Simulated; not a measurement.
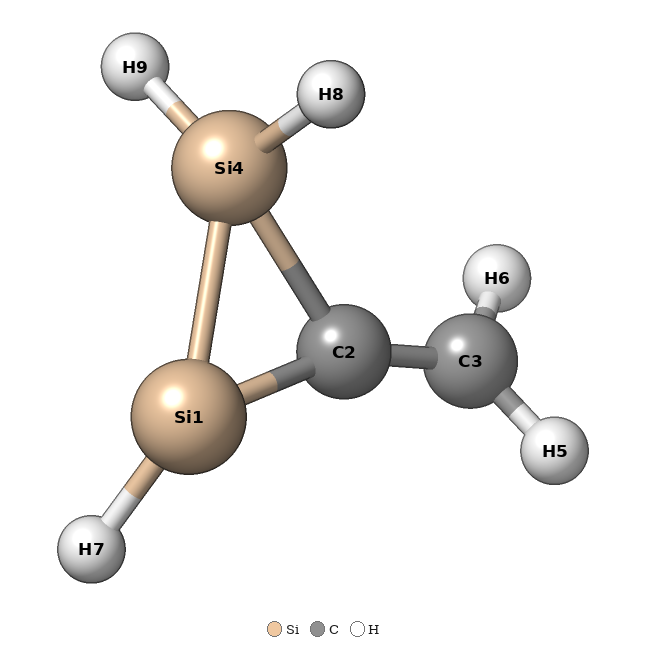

State: charge +1, singlet. The geometry was computed by an optimisation with PBE0-D4/def2-TZVP. No frequency run is at hand to confirm it as a minimum.

Which atoms are bonded, and how long are the bonds?

```json
{"bond": "Si1–C2", "length (Å)": "1.764"}
{"bond": "Si1–Si4", "length (Å)": "2.227"}
{"bond": "Si1–H7", "length (Å)": "1.485"}
{"bond": "C2–C3", "length (Å)": "1.329"}
{"bond": "C2–Si4", "length (Å)": "2.003"}
{"bond": "C3–H5", "length (Å)": "1.089"}
{"bond": "C3–H6", "length (Å)": "1.089"}
{"bond": "Si4–H8", "length (Å)": "1.474"}
{"bond": "Si4–H9", "length (Å)": "1.478"}
```

The PBE0-D4/def2-TZVP run behind this (9 atoms in its input) took 48 s (wall time) on 2 threads of Arm Neoverse V2. The host was shared, so the time is rough. The program was a development build.
